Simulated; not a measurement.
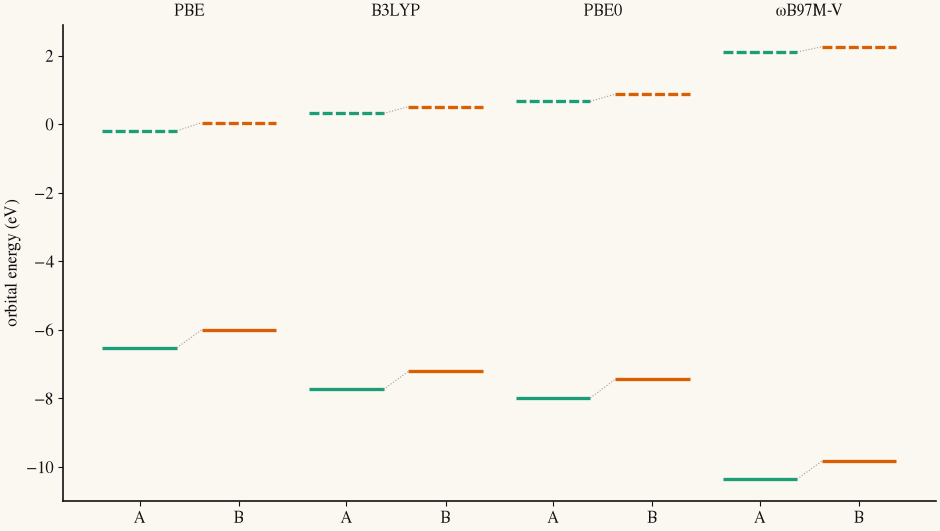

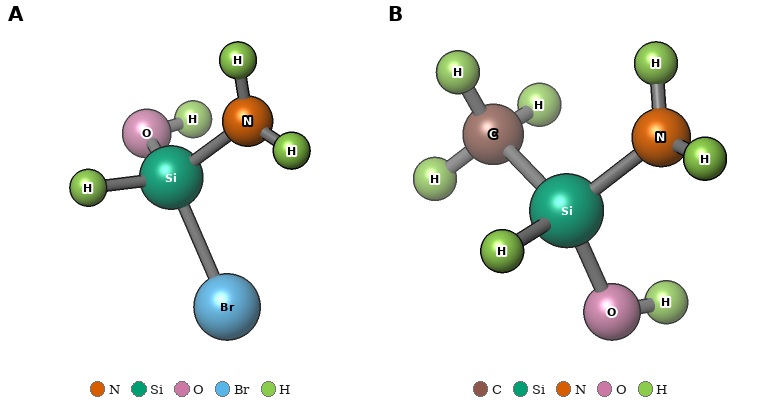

One change: A, SiNH₄OBr (SMILES N[Si@@H](O)Br), becomes B, CH₇NOSi (SMILES C[Si@H](N)O). Br on Si is replaced by CH₃. HOMO (solid) and LUMO (dashed) computed in def2-TZVPP at PBE0-D4/def2-TZVP geometries, both minima by their frequencies, gas phase. Empty levels above zero depend strongly on the basis.

What does the change do to HOMO and LUMO?

PBE: the HOMO rises by 0.52 eV, the LUMO rises by 0.24 eV, and the separation goes from 6.33 to 6.05 eV. B3LYP: the HOMO rises by 0.52 eV, the LUMO rises by 0.20 eV, and the separation goes from 8.05 to 7.72 eV. PBE0: the HOMO rises by 0.55 eV, the LUMO rises by 0.21 eV, and the separation goes from 8.65 to 8.32 eV. ωB97M-V: the HOMO rises by 0.52 eV, the LUMO rises by 0.15 eV, and the separation goes from 12.46 to 12.09 eV.

Do the functionals agree on the effect?

They agree on the direction for both levels; the HOMO shift lies between 0.52 and 0.55 eV and the LUMO shift between 0.15 and 0.24 eV, while the separations themselves differ by up to 6.1 eV between functionals.
